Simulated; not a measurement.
# SbBr₃ monolayer: electron bands

SbBr₃ monolayer, a = 6.999 Å in the plane. The plot shows bands calculated with the PBE functional (a plane-wave cutoff of 420 eV and 12 × 12 × 1 k-points). Zero is the top of the valence band.

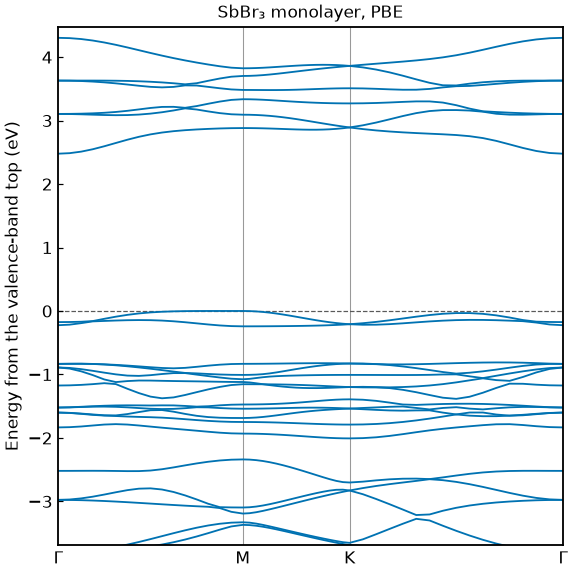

Along this path the valence-band top lies at M and the conduction-band bottom at Γ. The gap between them is 2.48 eV and indirect; the smallest vertical gap is 2.65 eV, at Γ. The top valence bands (2 of them) reach down to −0.2 eV. A gap of 0.6 eV parts them from the next set. Gaps from PBE tend to fall short of measured ones, often by a third or more. Spin–orbit coupling is left out.

The run (SCF, bands and DOS, PBE-D3(BJ), SbBr3, 8 atoms, k-mesh 12×12×1, cutoff 420 eV) took 28 s on 4 threads of Intel Xeon Platinum 8488C (Sapphire Rapids), shared host.
